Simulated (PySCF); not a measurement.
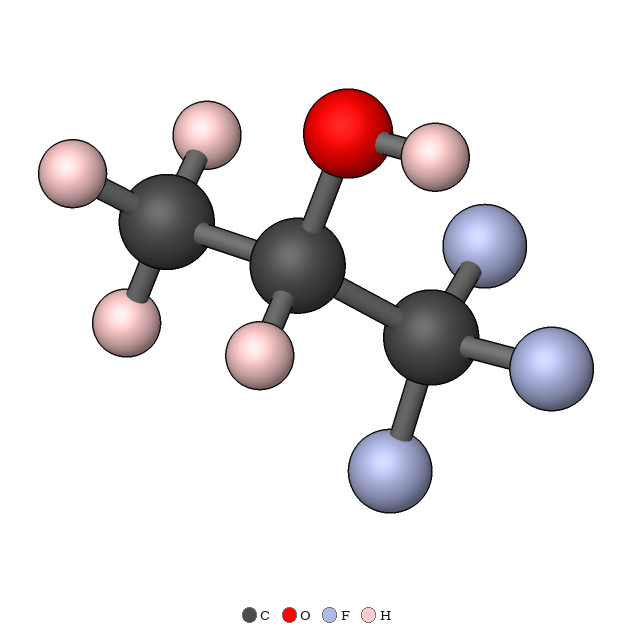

Source: calculation with PySCF.

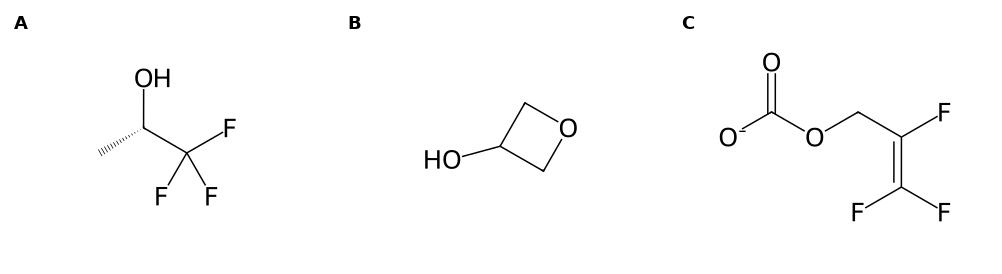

> The first picture shows one of the molecules drawn in the second. Which?

A, `C[C@H](O)C(F)(F)F`.

Time and hardware: 3 timed runs behind this (inputs of 11 to 12 atoms) needed 14 to 69 s of wall time each, on one thread (processor not recorded).
